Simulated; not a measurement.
GeH4O···H2

```xyz
8

Ge   -0.4438   -0.2328   -0.7842
H    -0.2302    0.9397    3.2302
H     0.7915   -1.0556   -0.3232
H    -0.1062    1.2672   -0.9171
H    -1.0027   -0.8151   -2.1127
O    -1.7390   -0.2604    0.5023
H    -2.0998   -1.1584    0.6369
H    -0.6358    0.6856    2.6544
```

All numbers below come from RKS BLYP-D4/def2-mTZVP.

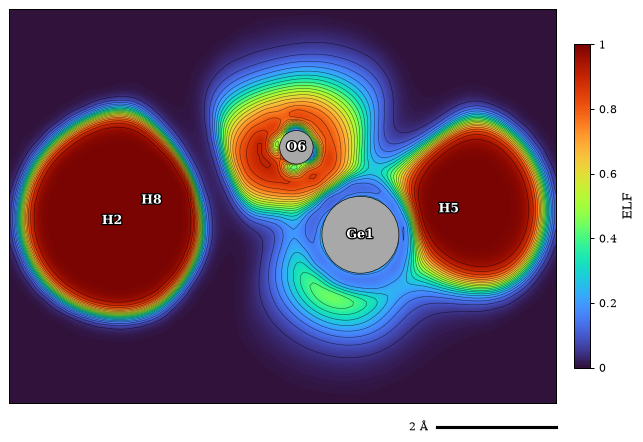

Figure 1. Electron localisation function on the plane of atoms H5, Ge1 and O6. Grey discs cover the atomic cores.

Q: Describe what can be read from this map.

A: Atoms in the plane: Ge, H and O. O6···H8 (2.60 Å): the ELF dips to about 0 between them; a weak contact between the two molecules. Ge–O (1.83 Å): the ELF peaks at about 0.85 in the valence shell of O, 0.6 Å from its nucleus, and is about 0.35 at the midpoint. H–H (0.75 Å): the ELF peaks at about 1 between the atoms. Ge–H (1.55 Å): the ELF climbs to about 1 towards the hydrogen. The ELF also peaks beside O6, away from the bonds: lone-pair regions.

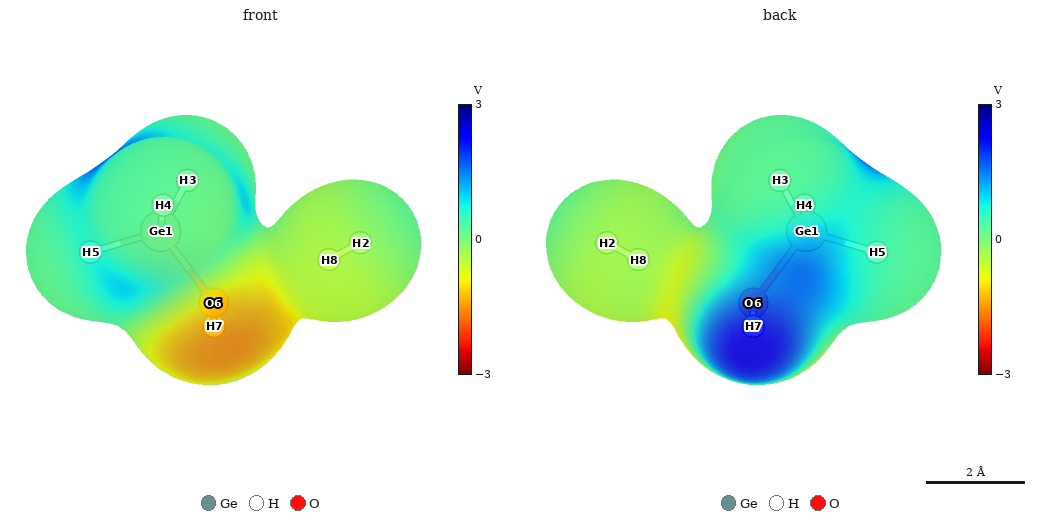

Figure 2. The molecular electrostatic potential painted on the density surface at 0.002 e/bohr³, seen from the front and from behind; the colour scale runs from red (negative) to blue (positive).

Q: Which sites attract a positive test charge, and which a negative one?

A: A positive charge is drawn to the negative regions and a negative charge to the positive ones. The most negative region (about −1.5 V) lies over O6, the most positive (about +2.3 V) over H7. O6 is a likely acceptor of a hydrogen bond.

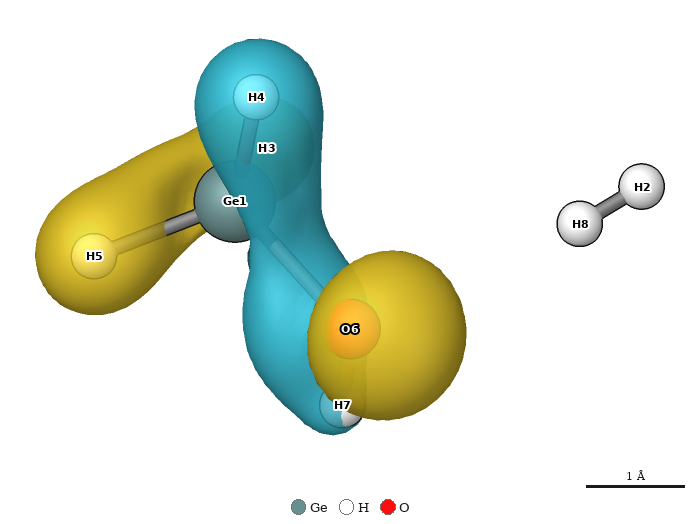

Figure 3. The HOMO−1 at ±0.15 Å⁻³ᐟ² (yellow and cyan are the two phases), seen across its widest extent.

Q: Describe this orbital and give its energy.

A: It lies mainly on O6 (about 50 %), Ge1 (about 20 %), H5 (about 10 %), H4 (about 10 %) and H3 (about 5 %). Its energy is −7.81 eV.

Run time: the BLYP-D4/def2-mTZVP relaxation behind this (8 atoms in its input) took 33 s on one thread of Arm Neoverse V1, with a peak memory of 0.13 GiB. Launch command: `dft run input.yaml --threads 1 --pin off --max-ram 2048MiB --backend cpu --events-out ev --progress --plain --runs-dir out`. The host was shared, so the time is rough. The program was a development build.
